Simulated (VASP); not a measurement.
# Density of states by layer: Zr(0001)

A slab of 8 layers with Zr(0001) faces, relaxed. An r²SCAN calculation by VASP (a plane-wave cutoff of 320 eV and 12 × 12 × 1 k-points). The curves give the density of states an atom of a layer. Energies come in steps of 0.2 eV.

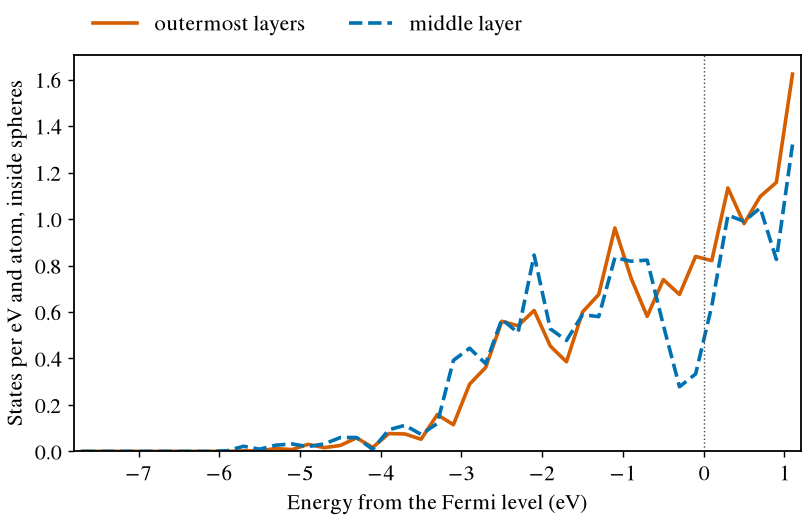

On average between −4 and −2 eV the outermost layers have 0.28 states per eV and atom, the middle layer 0.35.

The run (VASP, SCF, r2SCAN, Zr, 8 atoms, k-mesh 12×12×1, cutoff 320 eV) took 3.5 min on 4 MPI ranks of Intel Xeon Platinum 8488C (Sapphire Rapids), shared host.
